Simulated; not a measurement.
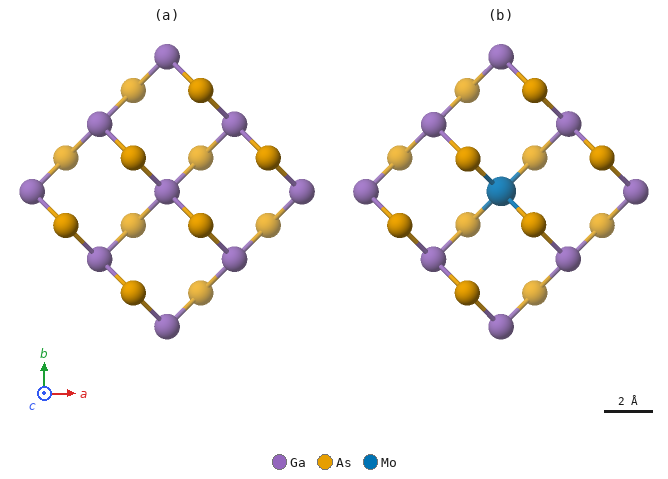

Left: perfect GaAs. Right: the same region with one point defect, after relaxing the atoms in a supercell of 64 sites. Style: ball-and-stick. Shown: the atoms within 6.0 Å of one point, in a slice 3.4 Å thick across the line of sight, along the c axis.

Computed with DFT, PBEsol, PAW, plane waves. (plane-wave cutoff 420 eV; k-point mesh 1 × 1 × 1; mesh shifted by (0.25, 0.25, 0.25); no spin polarisation) Fermi-Dirac smearing of 0.01 eV. A uniform background neutralises the charged cell. The axes drawn are those of the host's conventional cell.

What kind of defect was made?

Answer. A gallium atom is replaced by molybdenum.

The charge state of the cell is −1.

How does the lattice respond?

Answer. In the host the Ga atom has 4 As at 2.45 Å; the Mo atom ends with 4 As at 2.40 to 2.43 Å. Of the host's atoms, an arsenic atom moves furthest from its site, by 0.06 Å.

Limits of the set-up: the cell is charged, on a uniform background, and energies carry no finite-size correction.

Time and hardware: the PBEsol relaxation behind this (64 atoms in its input) took 4.3 s of wall time on one NVIDIA GB200 GPU, with 8 threads of Arm Neoverse V2. The machine was shared with other jobs. The program was a development build.
